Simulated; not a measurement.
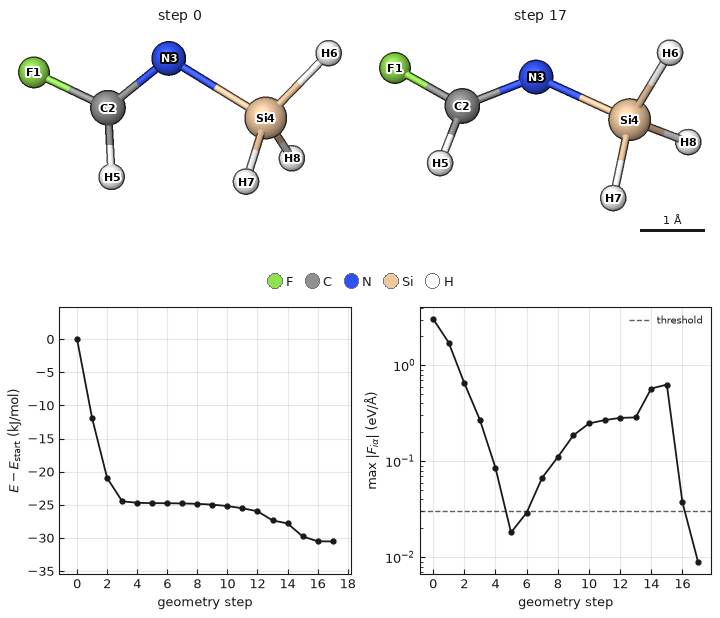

First and last geometry of a relaxation of CH$_{4}$FNSi (coarse preliminary run), with the history of the run. Style: ball-and-stick. Shown at a tilt.

The start comes from a force field.

All numbers below come from RKS PBE-D4/def2-SVP. Settings: force threshold 0.03 eV/Å; at most 200 steps.

> Did the run converge, and what did it change?

It converged. The atom that moves furthest after the best rigid fit is H5 (0.97 Å). By element the largest moves are H 0.97 Å, N 0.58 Å, F 0.22 Å, Si 0.13 Å, C 0.11 Å. Among the contacts that change: N3–Si4 1.818 → 1.758 Å, C2–N3 1.303 → 1.253 Å, Si4–H7 1.463 → 1.512 Å, Si4–H8 1.454 → 1.500 Å. Bond angles that change, for instance: C2–N3–Si4 111.5° → 126.6°, F1–C2–H5 114.9° → 109.0°, N3–Si4–H7 107.2° → 112.6°. Among other motions, groups turn about N3–Si4 by about 60°. Over 17 geometry steps the energy falls by 30.5 kJ/mol. Largest force component: 3 eV/Å at the start, 0.009 eV/Å at the end. The forces were under the threshold at step 5 (counted from 0), but the run went on from there.

Time and hardware: a run of the calculation behind this (8 atoms in its input) took 16 s on 2 threads of AMD EPYC 9R14. Command: `dft run in.yaml --threads 2 --pin off --events-out ev --progress --plain --max-ram 4352MiB`. The host was shared with other jobs. The program was a development build.
